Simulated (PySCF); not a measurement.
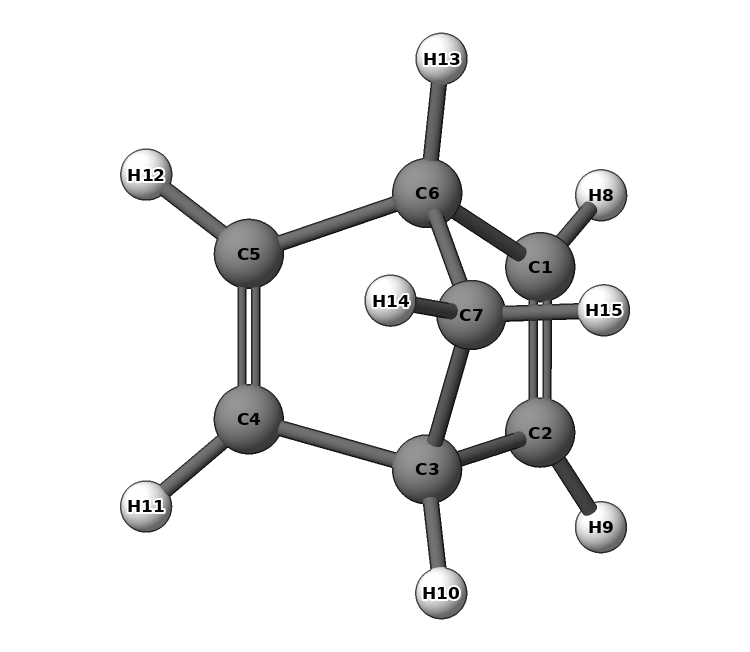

The questions are on IAO charges. The computed structure is the end point of a PBE0-D3(BJ)/def2-SVP optimisation. No frequency run is at hand to confirm it as a minimum. Level of theory: PBE0/pcSseg-0, gas phase (PySCF 2.14.0).

Give the IAO charges atom by atom.

| atom | value (e) |
| --- | --- |
| C1 | −0.16 |
| C2 | −0.16 |
| C3 | −0.16 |
| C4 | −0.16 |
| C5 | −0.16 |
| C6 | −0.16 |
| C7 | −0.23 |
| H8 | 0.15 |
| H9 | 0.15 |
| H10 | 0.15 |
| H11 | 0.15 |
| H12 | 0.15 |
| H13 | 0.15 |
| H14 | 0.14 |
| H15 | 0.14 |

Cost: the PBE0/pcSseg-0 NMR shielding run behind this (15 atoms in its input) needed 6.9 s on one thread (processor not recorded).
